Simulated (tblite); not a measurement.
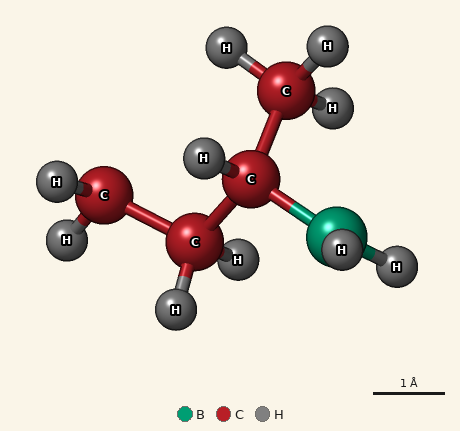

This is the input geometry for a relaxation of C4H10B (multiplicity 2). A ball-and-stick model, seen at a tilt.

The calculation used GFN2-xTB geometry optimisation, gas phase in tblite 0.8.0.

```xyz
15

B    -1.2984   -0.9319   -1.1192
C    -0.2048    0.0641   -0.5299
C    -0.8712    1.2961    0.0782
C     0.6545   -0.6720    0.5177
C     1.8404    0.1626    0.9882
H    -2.1292   -1.4060   -0.4125
H    -1.3089   -1.1857   -2.2745
H     0.4567    0.3842   -1.3594
H    -0.1132    2.0218    0.4308
H    -1.5367    1.0206    0.9359
H    -1.5000    1.8089   -0.6978
H     0.0325   -0.9407    1.4155
H     1.0465   -1.6243    0.1047
H     2.4099   -0.3701    1.7717
H     2.5175    0.3804    0.1287
```

**What does the optimiser find from here?**

H14 moves most after the best rigid fit: 1.07 Å. By element the largest moves are H 1.07 Å, C 0.23 Å, B 0.03 Å. Some distances before and after: C4–C5 1.525 → 1.459 Å, C2–C4 1.542 → 1.589 Å, C5–H15 1.116 → 1.074 Å, C3–H10 1.120 → 1.088 Å. Among the angles between lasting bonds that change: C4–C5–H14 110.8° → 121.1°, C4–C5–H15 110.0° → 120.0°, H14–C5–H15 109.1° → 117.8°. Among other motions, groups turn about B1–C2 by about 35°. Over 121 geometry steps the energy falls by 10.8 kcal/mol. The run took 0.4 s on 1 thread of Arm Neoverse V2, on a shared host.

Final geometry:

```xyz
15

B    -1.3218   -0.9263   -1.1113
C    -0.2360    0.0697   -0.5660
C    -0.7826    1.2732    0.2019
C     0.6958   -0.7962    0.3868
C     1.8423   -0.0252    0.8542
H    -2.3754   -0.9870   -0.6083
H    -1.0513   -1.6565   -1.9838
H     0.4217    0.4386   -1.3598
H     0.0222    1.9208    0.5450
H    -1.3569    0.9480    1.0666
H    -1.4390    1.8562   -0.4412
H     0.0858   -1.1406    1.2225
H     1.0246   -1.6583   -0.1984
H     1.8079    0.5109    1.7832
H     2.6583    0.1807    0.1867
```

After the run, drawn alike:

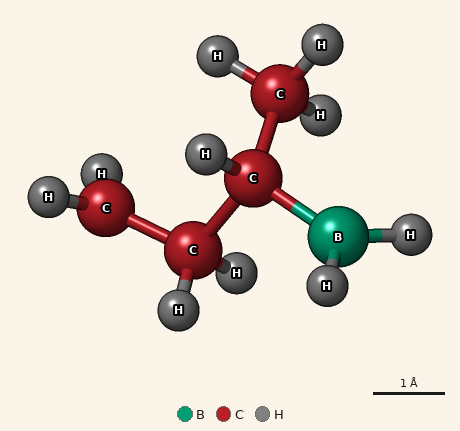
